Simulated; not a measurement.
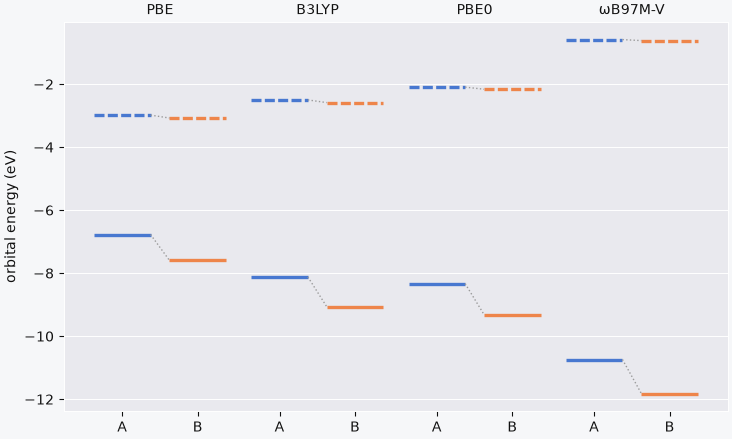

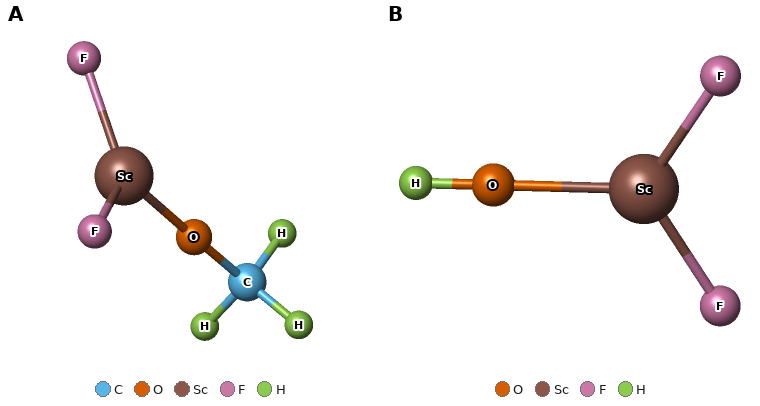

One change: A, CH₃F₂OSc (SMILES C[O][Sc]([F])[F]), becomes B, ScHOF₂ (SMILES [OH][Sc]([F])[F]). CH₃ on O is replaced by H. HOMO (solid) and LUMO (dashed) computed in def2-TZVPP at PBE0-D4/def2-TZVP geometries, both minima by their frequencies, gas phase.

Question: What does the change do to HOMO and LUMO?

Answer: PBE: the HOMO falls by 0.82 eV, the LUMO falls by 0.09 eV, and the separation goes from 3.79 to 4.52 eV. B3LYP: the HOMO falls by 0.95 eV, the LUMO falls by 0.08 eV, and the separation goes from 5.62 to 6.48 eV. PBE0: the HOMO falls by 0.98 eV, the LUMO falls by 0.07 eV, and the separation goes from 6.24 to 7.15 eV. ωB97M-V: the HOMO falls by 1.08 eV, the LUMO falls by 0.03 eV, and the separation goes from 10.15 to 11.20 eV.

Question: Do the functionals agree on the effect?

Answer: They agree on the direction for both levels; the HOMO shift lies between −1.08 and −0.82 eV and the LUMO shift between −0.09 and −0.03 eV, while the separations themselves differ by up to 6.7 eV between functionals.

Note: one conformer of each flexible molecule.
